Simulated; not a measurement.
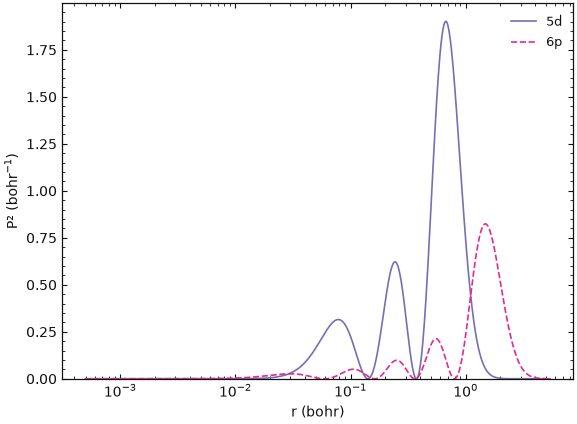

Md²⁺ (Z = 101, 99 electrons); electrons: [Rn] 5f13. All numbers are computed, not measured: non-relativistic Kohn-Sham, Tao-Mo meta-GGA, spin-unpolarised, spherical densities, point nucleus (the in-house radial solver).

The plot shows the radial probability densities P² of 6p and 5d.

### Read the plot.

5d: outer maximum at 0.671 bohr, ⟨r⟩ = 0.734 bohr, 2 nodes, eigenvalue −158.7 eV; 6p: outer maximum at 1.48 bohr, ⟨r⟩ = 1.69 bohr, 4 nodes, eigenvalue −36.2 eV.

Timing: the run behind this needed 0.17 s of wall time on one thread (processor not recorded).
